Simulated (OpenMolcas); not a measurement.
**doublet PH+: levels of theory compared**

We compute a comparison of 6 runs (U-r2SCAN/pcseg-0, UB3LYP/pcseg-0, UPBE/pcseg-0, UPBE0/pcseg-0, USVWN5/pcseg-0, ROCCSD(T)/pcseg-0) of doublet PH+. 

Program for the calculation: OpenMolcas 26.06.

1 further run of the same task is left out (set aside as unsound or not needed).

### 1 Starting point

PH+: 2 atoms, total charge +1, spin state doublet. SMILES of the parent species: `[PH]`. The coordinates come from a PBE0-D4/def2-TZVP relaxation. That shape belongs to the parent species and isn't relaxed for this state.

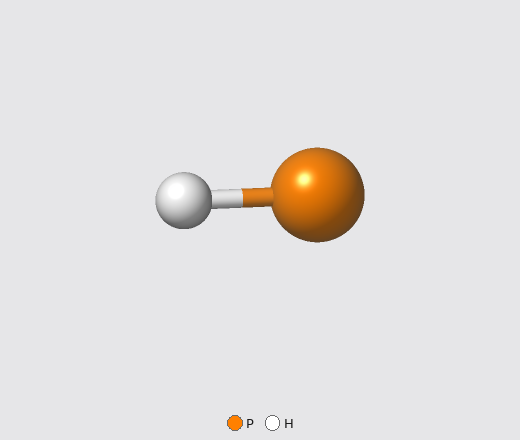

Viewed from a chosen angle; phosphorus orange, hydrogen white.

### 2 The energy at U-r2SCAN/pcseg-0 (run 1)

Input file test.inp:

```
&GATEWAY
BasLib=$CurrDir
Coord
2
angstrom
P        0.000000       0.000000      -0.014610
H        0.000000       0.000000       1.413680
Basis=pcseg-0
Group=NoSym
&SEWARD
GridInput
Grid=UltraFine
End of Grid
&SCF
UHF
Charge=1
Spin=2
KSDFT=2
1.0 MGGA_X_R2SCAN
1.0 MGGA_C_R2SCAN
Thresholds=1e-10 1e-07 1e-07 1e-05
PrOrbitals=1 1
```

The basis set pcseg-0 is read from a file made from the Basis Set Exchange's data (not shown).

Launch:

```console
$ export MOLCAS_MEM=1860
$ pymolcas test.inp > test.log
```

The log of the run:

```text
--- Start Module: gateway ---
[...]
--- Stop Module: gateway /rc=_RC_ALL_IS_WELL_ ---
--- Start Module: seward ---
[...]
      Basis functions           15
--- Stop Module: seward /rc=_RC_ALL_IS_WELL_ ---
[...]
--- Start Module: scf ---
[...]
       Convergence after  23 Iterations
[...]
::    Total KS-DFT energy                            -341.0450186827
[...]
      Total spin, S                                     0.5006788405
[...]
      Total electronic charge=   15.000000
      Total            charge=    1.000000
[...]
      Dipole Moment (debye):
      Origin of the operator (angstrom)=    0.0000    0.0000    0.0304
                   X= -7.6273E-16               Y=  4.3120E-15               Z=  1.5536E+00           Total=  1.5536E+00
      Center of Charge (angstrom)
[...]
--- Stop Module: scf /rc=_RC_ALL_IS_WELL_ ---
[...]
```

It took 19 s on 1 thread of AMD EPYC, shared host; peak memory 0.37 GiB.

### 3 A single-point energy at UB3LYP/pcseg-0 (run 2)

Input file test.input:

```
>>> EXPORT MOLCAS_PRINT=2

&GATEWAY
 BasLib
 $CurrDir
 Coord
 2
 angstrom
 P        0.000000       0.000000      -0.014610
 H        0.000000       0.000000       1.413680
 Basis
 pcseg-0
 Group
 NoSym

&SEWARD
 GridInput
 Grid=UltraFine
 End of Grid

&SCF
 UHF
 Charge
 1
 Spin
 2
 KSDFT
 B3LYP
 Thresholds
 1e-10 1e-07 1e-07 1e-05
 PrOrbitals
 1 1
```

The basis set pcseg-0 is read from a file made from the Basis Set Exchange's data (not shown).

Launch:

```console
$ export MOLCAS_MEM=1860
$ pymolcas test.input > test.log
```

The log of the run:

```text
--- Start Module: gateway ---
[...]
--- Stop Module: gateway /rc=_RC_ALL_IS_WELL_ ---
--- Start Module: seward ---
[...]
      Basis functions           15
--- Stop Module: seward /rc=_RC_ALL_IS_WELL_ ---
[...]
--- Start Module: scf ---
[...]
       Convergence after  20 Iterations
[...]
::    Total KS-DFT energy                            -341.1097028650
[...]
      Total spin, S                                     0.5003559407
[...]
      Total electronic charge=   15.000000
      Total            charge=    1.000000
[...]
      Dipole Moment (debye):
      Origin of the operator (angstrom)=    0.0000    0.0000    0.0304
                   X=  3.6859E-16               Y=  2.3607E-15               Z=  1.4618E+00           Total=  1.4618E+00
      Center of Charge (angstrom)
[...]
--- Stop Module: scf /rc=_RC_ALL_IS_WELL_ ---
[...]
```

Run time: 17 s. Hardware: 1 thread of AMD EPYC, shared host; peak memory 0.37 GiB.

Runs 3 to 5 aren't shown in full; the table further down has their settings and results.

### 4 The energy at ROCCSD(T)/pcseg-0 (run 6)

Input file test.inp:

```
* HP CCSD(T)
&GATEWAY
BasLib = $CurrDir
Coord
2
angstrom
P        0.000000       0.000000      -0.014610
H        0.000000       0.000000       1.413680
Basis = pcseg-0
Group = NoSym
&SEWARD
&SCF
UHF
Charge = 1
Spin = 2
Thresholds = 1e-10 1e-07 1e-07 1e-05
PrOrbitals = 1 1
&RASSCF
FileOrb = $Project.UnaOrb
Spin = 2
Nactel = 1 0 0
Inactive = 7
Ras2 = 1
OutOrbitals = Canonical
OrbListing = Nothing
&MOTRA
JobIph
Frozen = 5
&CCSDT
CCT
Triples = 3
Iterations = 80
Accuracy = 1e-08
Extrapolation = 5 4
```

The basis set pcseg-0 is read from a file made from the Basis Set Exchange's data (not shown).

Launch:

```console
$ export MOLCAS_MEM=1860
$ pymolcas test.inp > test.log
```

The log of the run:

```text
--- Start Module: gateway ---
[...]
--- Stop Module: gateway /rc=_RC_ALL_IS_WELL_ ---
[...]
      Basis functions           15
[...]
       Convergence after  21 Iterations
[...]
::    Total SCF energy                               -340.4782158758
[...]
      Total spin, S                                     0.5014199502
[...]
      Number of active orbitals                  1
[...]
      Spin quantum number                      0.5
[...]
      Active orbitals                            1
[...]
      Number of CSFs                             1
[...]
      Number of root(s) required                 1
[...]
      Convergence after  5 iterations
[...]
      printout of CI-coefficients larger than  0.05 for root  1
      energy=    -340.477530
      conf/sym  1     Coeff  Weight
             1  u   1.00000 1.00000
      Natural orbitals and occupation numbers for root  1
      sym 1:   1.000000
      ************************************************************************************************************************
      *                                                    Final results                                                     *
[...]
::    RASSCF root number  1 Total energy:   -340.47752983
[...]
      Total electronic charge=   15.000000
      Total            charge=    1.000000
[...]
      Dipole Moment (debye):
      Origin of the operator (angstrom)=    0.0000    0.0000    0.0304
                   X= -9.1275E-14               Y= -3.8910E-13               Z=  1.6242E+00           Total=  1.6242E+00
      Center of Charge (angstrom)
[...]
--- Start Module: motra ---
[...]
      *** WARNING: Default frozen orbitals is overwritten by user input.
      *** Default values:   5
[...]
--- Stop Module: motra /rc=_RC_ALL_IS_WELL_ ---
--- Start Module: ccsdt ---
[...]
      Convergence after                    14  Iterations
      Total energy (diff) :    -340.52603873       0.00000001
[...]
 METHOD                       : CCSD+T(CCSD)+<T3(1)WT1>+<T3(1)UT2> = CCSD(T)
[...]
       CCSD     =      -340.5260387273646
[...]
--- Stop Module: ccsdt /rc=_RC_ALL_IS_WELL_ ---
[...]
```

Wall time 7.8 s (1 thread of AMD EPYC, shared host); peak memory 0.37 GiB.

### 5 All runs side by side

| run | level | integration grid | frozen core orbitals | energy (Eh) | HOMO energy (eV) | LUMO energy (eV) | ⟨S²⟩ | wall time |
| --- | --- | --- | --- | --- | --- | --- | --- | --- |
| 1 | U-r2SCAN/pcseg-0 | UltraFine | – | -341.045019 | -15.22 | -14.45 | 0.751 | 19 s |
| 2 | UB3LYP/pcseg-0 | UltraFine | – | -341.109703 | -15.76 | -13.65 | 0.751 | 17 s |
| 3 | UPBE/pcseg-0 | UltraFine | – | -340.926344 | -14.78 | -14.60 | 0.751 | 15 s |
| 4 | UPBE0/pcseg-0 | UltraFine | – | -340.946667 | -16.11 | -13.45 | 0.751 | 14 s |
| 5 | USVWN5/pcseg-0 | UltraFine | – | -339.812294 | -14.83 | -14.71 | 0.751 | 15 s |
| 6 | ROCCSD(T)/pcseg-0 | – | 5 | -340.526369 | – | – | – | 7.8 s |

### 6 Summary of results

```
             quantity          value
  run 6: total energy  -340.52637 Eh
run 6: (T) correction      -0.33 mEh
```

Totals of different functionals can't be ranked against each other. All runs together took 87 s, the longest 19 s.
